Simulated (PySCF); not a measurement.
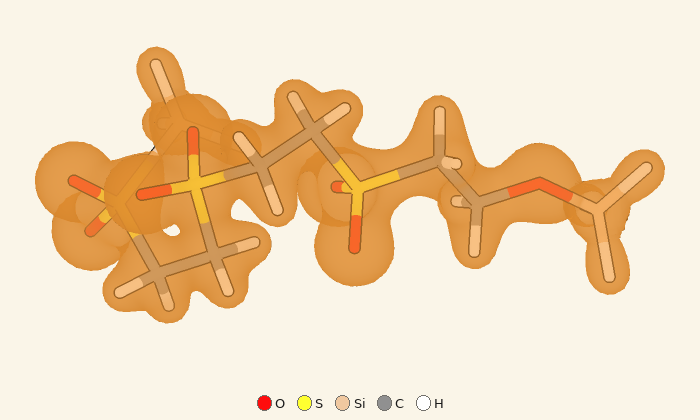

*C6H18O7S3Si2 (SMILES O=S(=O)([SiH3])CCS(=O)(=O)CCS(=O)(=O)CCO[SiH3]). Isosurface of the electron density at 0.6 e/Å³ (orange), seen from one side.*

Geometry: GFN2-xTB.

All numbers below come from PBE0/6-31G*, SCF density, gas phase, non-relativistic (PySCF).

```xyz
36

O    -4.3719   -0.1496    3.2379
S    -3.8826   -0.4538    1.9010
O    -4.8916   -0.8725    0.9511
Si   -2.3491   -2.0477    2.0524
C    -3.3222    1.2341    1.2790
C    -2.2009    1.1377    0.2860
S    -2.5809   -0.2186   -0.8526
O    -2.3787   -1.4690   -0.1267
O    -3.8088   -0.0071   -1.5414
C    -1.3009   -0.2578   -2.1923
C    -0.0501   -0.9589   -1.7415
S     0.9080    0.1855   -0.6785
O     0.6168    1.5292   -1.1023
O     0.6372   -0.1209    0.7000
C     2.6581   -0.1679   -1.0095
C     3.4832    0.6594   -0.0336
O     4.8331    0.4019   -0.2289
Si    6.1017    0.9696    0.6208
H    -2.7913   -3.2437    1.3555
H    -2.5290   -2.3328    3.4899
H    -1.0573   -1.3818    1.9614
H    -3.0501    1.7972    2.1676
H    -4.2292    1.6384    0.8356
H    -1.2546    0.8753    0.7515
H    -2.0790    2.0357   -0.3195
H    -1.7927   -0.7686   -3.0183
H    -1.0945    0.7751   -2.4649
H     0.5915   -1.2287   -2.5774
H    -0.2898   -1.8298   -1.1352
H     2.8212   -1.2304   -0.8513
H     2.8720    0.1120   -2.0372
H     3.2659    1.7222   -0.1950
H     3.1809    0.4025    0.9884
H     6.0038    0.5741    2.0273
H     7.1547    0.2946   -0.1178
H     6.1666    2.4312    0.5500
```

What does this surface tell about the bonding?

At this value the surface is in one piece. It bridges the sampled C–O (1.39 Å), S–O (1.42 Å), C–C (1.50 Å) and Si–O (1.63 Å) contacts, where the density stays above the isovalue. On the grid the lowest density along these lines, outside the cores, is 1.8 e/Å³ (C–O, 1.39 Å), 2.1 e/Å³ (S–O, 1.42 Å), 1.7 e/Å³ (C–C, 1.50 Å) and 0.97 e/Å³ (Si–O, 1.63 Å).

The PBE0/6-31G* NMR shielding run behind this (36 atoms in its input) took 5.1 min of wall time on one thread of Intel Xeon Platinum 8375C, with a peak memory of 2 GiB. The host was shared, so the time is rough.
